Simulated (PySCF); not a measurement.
C$_{9}$H$_{9}$CuN$_{2}$ (Cu(IH)Ph)

```xyz
21

Cu   -0.0012   -0.0157    0.4422
C    -0.0006   -0.0309    2.3624
N     0.0876   -1.0866    3.2029
C     0.0491   -0.7199    4.5304
C    -0.0660    0.6342    4.5374
N    -0.0936    1.0157    3.2138
H     0.1702   -2.0364    2.8644
H     0.1076   -1.4325    5.3479
H    -0.1298    1.3376    5.3621
H    -0.1739    1.9692    2.8849
C    -0.0063    0.0089   -1.4736
C    -1.1938   -0.1106   -2.2245
C    -1.2086   -0.0904   -3.6208
C    -0.0166    0.0527   -4.3299
C     1.1803    0.1741   -3.6251
C     1.1759    0.1517   -2.2287
H    -2.1538   -0.2247   -1.7078
H    -2.1563   -0.1865   -4.1603
H    -0.0205    0.0697   -5.4235
H     2.1241    0.2866   -4.1681
H     2.1396    0.2497   -1.7157
```

Geometry: PBE0-D3(BJ)/def2-SVP.

These are results of CAM-B3LYP/def2-SVPD, SCF density, gas phase (PySCF 2.14.0), not measurements.

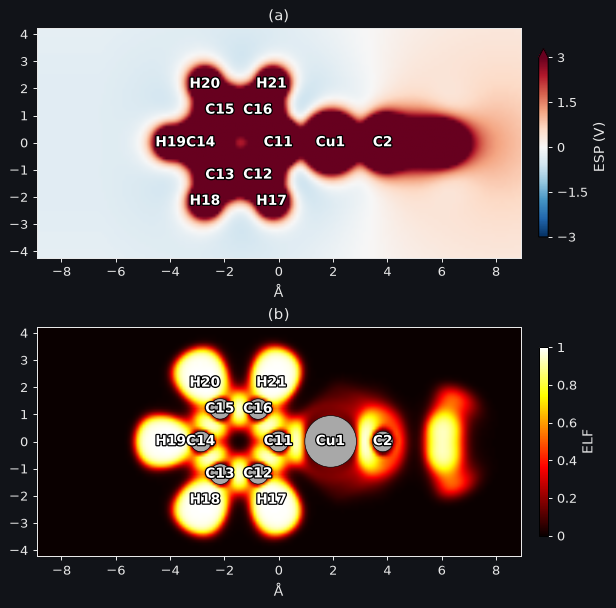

Figure 1. (a) electrostatic potential; (b) electron localisation function on the plane of atoms C13, C14 and C15. Grey discs cover the atomic cores in the ELF map.

Interpret the plot.

- Atoms in the plane: Cu, C and H.
- C–Cu (1.92 Å): the ELF peaks at about 0.95 in the valence shell of C, 0.6 Å from its nucleus, and is about 0.40 at the midpoint.
- C–C (1.41 Å): the ELF peaks at about 0.95 between the atoms; a covalent bond.
- C–H (1.10 Å): the ELF climbs to about 1 towards the hydrogen, as it does in any bond to H: a covalent bond by its length.
- In this plane, outside the dense part of the molecule, the potential is most negative (−0.6 V) near H17 and H21.

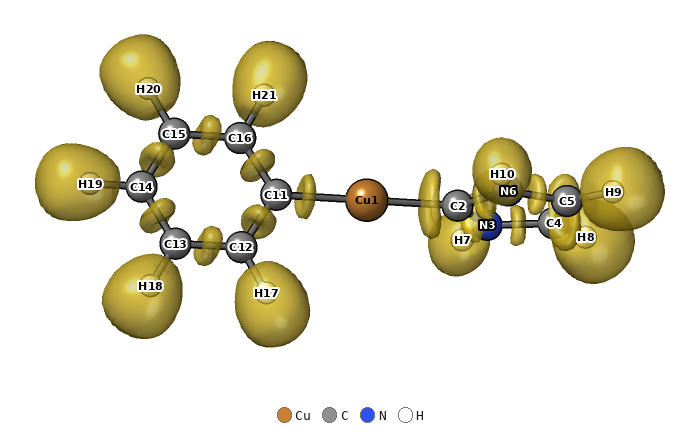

Figure 2. Isosurface of the electron localisation function at 0.85 (yellow), seen at a tilt. Only the valence region is drawn (cores and ρ < 0.01 e/Å³ removed).

Where are the electrons localised?

The surface consists of seven regions between bonded C–C atoms (shared pairs), four regions between bonded C–N atoms (shared pairs), nine regions around hydrogen nuclei and two lobes of the valence shell of C pointing towards Cu (polar bonds).


C–N (1.35 Å): the ELF peaks at about 0.90 between the atoms, as expected for localised, covalent bonding. C–C (1.36 Å): the ELF peaks at about 0.95 between the atoms (localised, covalent bonding).

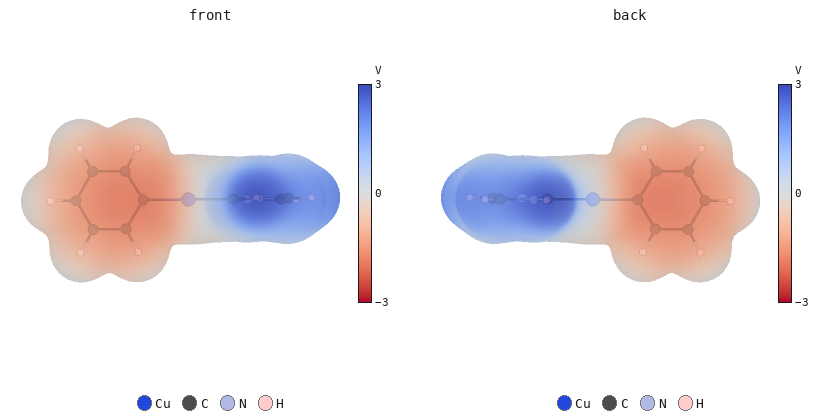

Figure 3. The molecular electrostatic potential painted on the density surface at 0.002 e/bohr³, seen from the front and from behind; the colour scale runs from red (negative) to blue (positive).

Where is the surface potential most negative and most positive?

The most negative region (about −1.8 V) lies over the π face of C11, C12 and C16, the most positive (about +2.9 V) over H7 and H10.

What dipole moment does the calculation give?

Its dipole moment is 10.28 D.

Run time: the TDDFT CAM-B3LYP/def2-SVPD run behind this (21 atoms in its input) took 8.5 min of wall time on one thread of Intel Xeon at 2.5 GHz, with a peak memory of 2 GiB. The host was shared, so the time is rough.
